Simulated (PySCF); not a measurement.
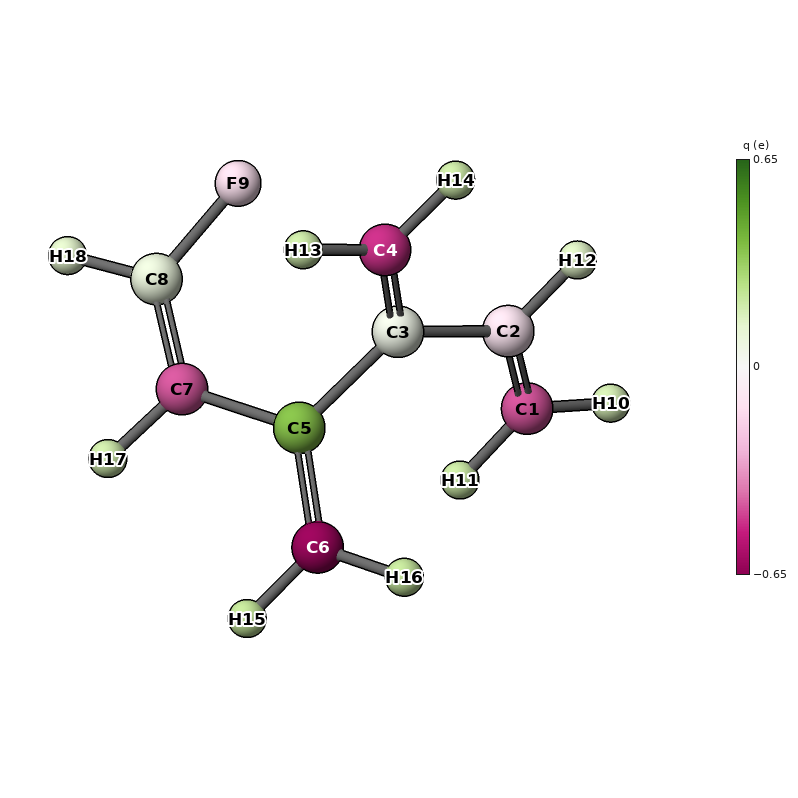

Atoms are coloured by their ESP-fitted charges. Computed geometry: GFN2-xTB optimisation. No frequency run is at hand to confirm it as a minimum. Level of theory: PBE0/pcSseg-1, gas phase (PySCF 2.14.0).

**Which atom carries the highest charge (most positive or least negative)?**

C5 (0.37 e).

**And the lowest?**

C6 (−0.61 e).

Give the ESP-fitted charges atom by atom.

```csv
atom,value (e)
C1,−0.43
C2,−0.10
C3,0.05
C4,−0.48
C5,0.37
C6,−0.61
C7,−0.43
C8,0.08
F9,−0.12
H10,0.17
H11,0.20
H12,0.15
H13,0.20
H14,0.19
H15,0.22
H16,0.22
H17,0.19
H18,0.13
```

The PBE0/pcSseg-1 NMR shielding run behind this (18 atoms in its input) took 87 s (wall time) on one thread of Intel Xeon at 2.5 GHz, with a peak memory of 0.87 GiB. The host was shared, so the time is rough.
